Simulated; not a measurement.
## Electronic structure of C2H5NO (SMILES N=CCO) in real space

Input file:

```
crystal:
  periodic: [false, false, false]
  atoms:
    - {symbol: N, position_ang: [-0.887561, 0.489140, -1.032377]}
    - {symbol: C, position_ang: [-0.477128, 0.507918, 0.161303]}
    - {symbol: C, position_ang: [0.636762, -0.407064, 0.551089]}
    - {symbol: O, position_ang: [1.077355, -1.182458, -0.514638]}
    - {symbol: H, position_ang: [-1.645684, 1.144684, -1.200435]}
    - {symbol: H, position_ang: [-0.883030, 1.155746, 0.946656]}
    - {symbol: H, position_ang: [1.456627, 0.204879, 0.959134]}
    - {symbol: H, position_ang: [0.286154, -1.040409, 1.381210]}
    - {symbol: H, position_ang: [0.525105, -0.918936, -1.269142]}
basis:
  gaussian: {orbitals: def2-TZVPP}
hamiltonian: {xc: pbe0, dispersion: d4}
output: {orbitals: {seedname: orbitals}}
```

Run with:

```sh
dft run in.yaml --threads 2 --pin off --events-out ev --progress --plain --max-ram 4352MiB
```

Geometry: PBE0-D4/def2-TZVP.

All numbers below come from RKS PBE0-D4/def2-TZVPP.

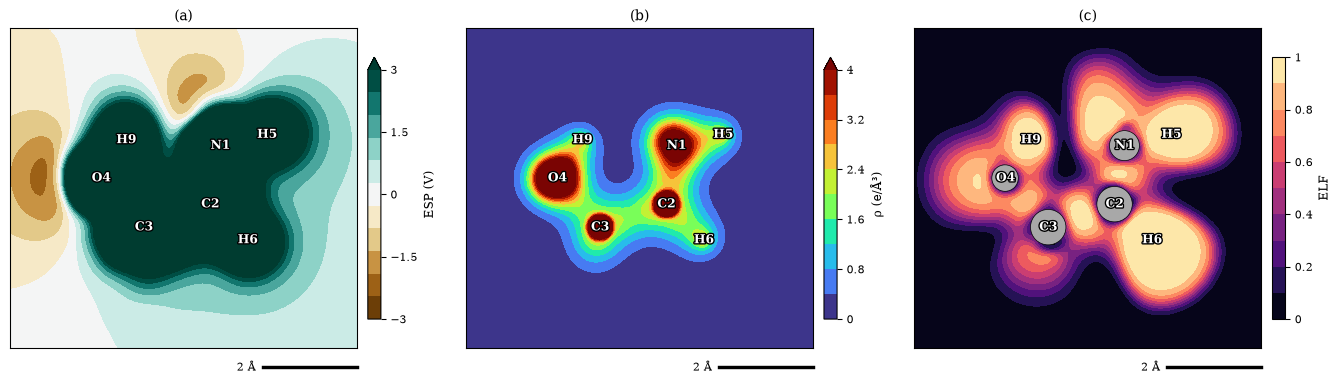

Figure 1. (a) electrostatic potential; (b) total electron density; (c) electron localisation function on the plane of atoms C3, O4 and H9. Grey discs cover the atomic cores in the ELF map.

Question: Interpret the plot.

Answer:
- The section cuts through N, C, O and H sites.
- C–N (1.26 Å): the density is about 2.9 e/Å³ at the midpoint; the ELF peaks at about 0.90 between the atoms: a multiple bond.
- C–O (1.39 Å): the density is about 2.2 e/Å³ at the midpoint, with its minimum of 1.9 e/Å³ about 0.5 Å from C; the ELF peaks at about 0.85 between the atoms, as expected for a shared but strongly polarised pair.
- C–C (1.49 Å): ρ is about 1.8 e/Å³ halfway; the ELF peaks at about 0.95 between the atoms; a shared electron pair.
- O–H (0.97 Å): ρ is about 3.8 e/Å³ halfway; the ELF climbs to about 1 towards the hydrogen, as it does in any bond to H (an ordinary covalent bond to hydrogen).
- N–H (1.02 Å): ρ is about 2.9 e/Å³ halfway; the ELF climbs to about 1 towards the hydrogen: an ordinary covalent bond to hydrogen.
- The ELF also peaks beside O4 and N1, away from the bonds: lone-pair regions.
- In this plane, outside the dense part of the molecule, the potential is most negative (−2.1 V) near O4.

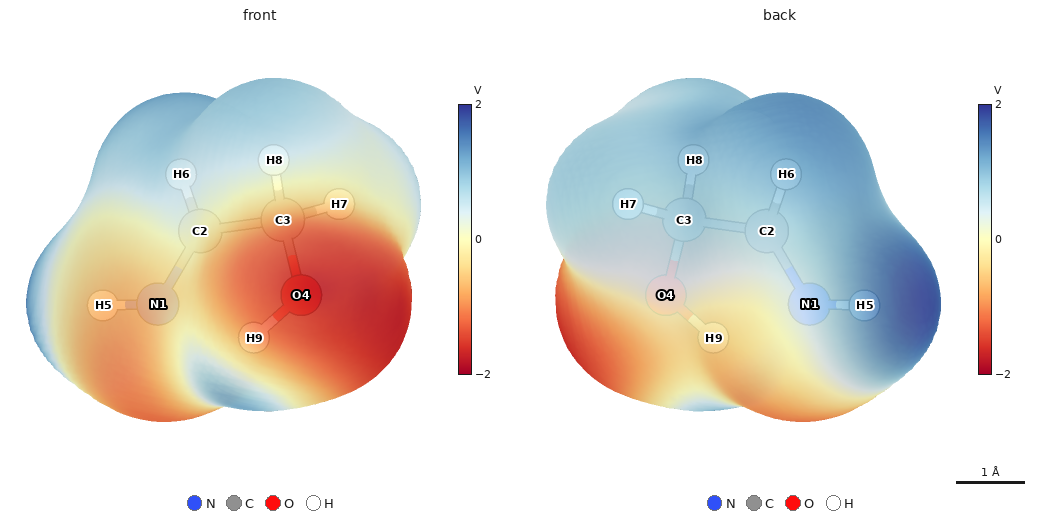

Figure 2. The molecular electrostatic potential painted on the density surface at 0.002 e/bohr³, seen from the front and from behind; the colour scale runs from red (negative) to blue (positive).

Question: Which sites attract a positive test charge, and which a negative one?

Answer: A positive charge is drawn to the negative regions and a negative charge to the positive ones. The most negative region (about −1.7 V) lies over O4, the most positive (about +1.8 V) over H5. O4 is a likely acceptor of a hydrogen bond.

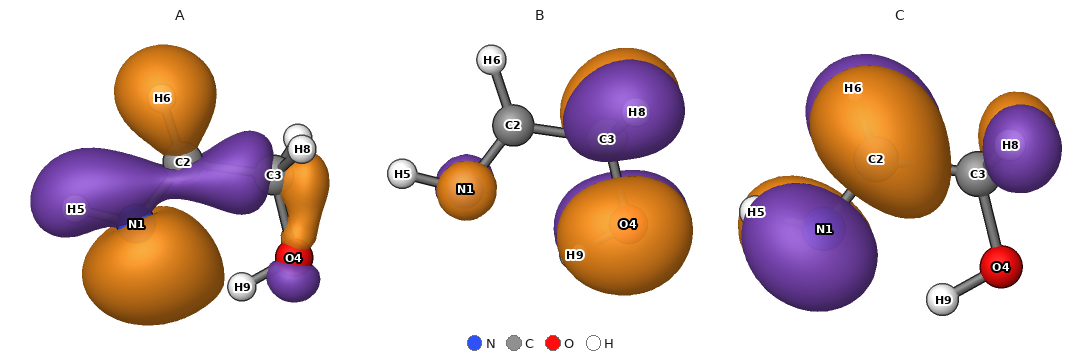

Figure 3. Three frontier orbitals at ±0.1 Å⁻³ᐟ² (orange and purple are the two phases), in no order.

Question: Order the three orbitals by energy and name them.

Answer: A is the HOMO−1 (−8.32 eV). It lies mainly on N1 (about 60 %), C2 (about 15 %), H6 (about 10 %), H5 (about 5 %) and C3 (about 5 %). B is the HOMO (−7.82 eV). It lies mainly on O4 (about 65 %), C3 (about 15 %), H7 (about 5 %) and H8 (about 5 %). C is the LUMO (−0.42 eV). Its weight (Hirshfeld) is mainly on C2 (about 40 %), N1 (about 35 %) and C3 (about 5 %); π-antibonding (π*) across C2–N1.

Question: What is the HOMO–LUMO gap?

Answer: 7.40 eV between the orbital energies.

The PBE0-D4/def2-TZVPP single point behind this (9 atoms in its input) needed 2.5 s of wall time on 2 threads of Arm Neoverse V1. The host was shared, so the time is rough. The program was a development build.
